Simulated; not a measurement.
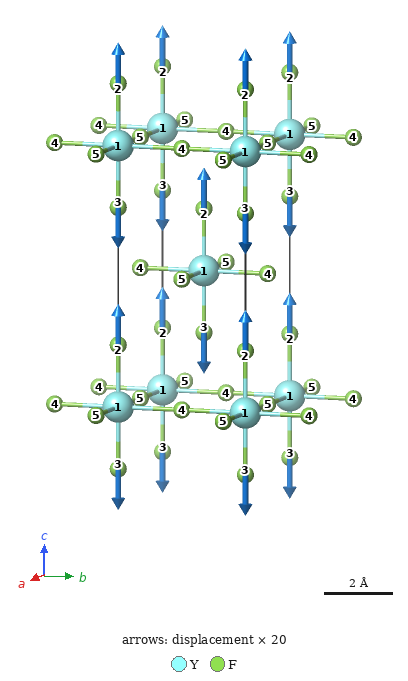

A relaxation of solid YF4 (a generated structure, set up in I4/mmm) (coarse preliminary run). The starting structure is drawn; blue arrows show the displacements (the part carried along by the change of the cell is left out), 20 times their true length.

A ball-and-stick model of the conventional cell (2 times the calculation's cell), seen slightly off an axis. Lengths and directions refer to the drawn axes.

These are results of an electronic-structure code, DFT PBE, scalar-relativistic, plane waves, PAW, not measurements. Set-up: plane-wave cutoff 420 eV; k-point mesh 6 × 6 × 6; occupations gaussian; smearing width 0.1 eV; collinear spin; cell and atoms relaxed; force threshold 0.04 eV/Å; at most 70 steps.

**Which element moves most?**

Fluorine: up to 0.061 Å, against 0.000 Å for yttrium.

**What happened in the run?**

The largest moves relative to the cell, 0.061 Å, are those of F2 and F3. F2 goes along +c. Y stays in place. Cell: a = b 3.970 → 4.339 Å (+9.3 %), c 7.773 → 9.196 Å (+18.3 %). Volume +41.3 %. Some distances before and after: Y1–F2 1.842 → 2.241 Å, Y1–F4 1.985 → 2.169 Å. The space group stays I4/mmm (No. 139). The energy falls by 631 meV per atom in 13 accepted moves (18 points after the start). The largest force component goes from 5.5 to 0.0046 eV/Å. Pressure: 48.51 GPa at the start and 0.03 GPa at the end. The SCF was repeated 5 times at an unchanged geometry on a basis and grid sized afresh for the cell, which shifted the energy by 40.9 meV per atom at most.

The PBE cell relaxation behind this (5 atoms in its input) took 44 s of wall time on one thread of AMD EPYC 9R45 (Zen 5), with a peak memory of 0.49 GiB. Launch command: `dft run input.yaml --threads 1 --pin off --max-ram 2560MiB --backend cpu --events-out ev --progress --plain --runs-dir out`. The host was shared, so the time is rough. The program was a development build.
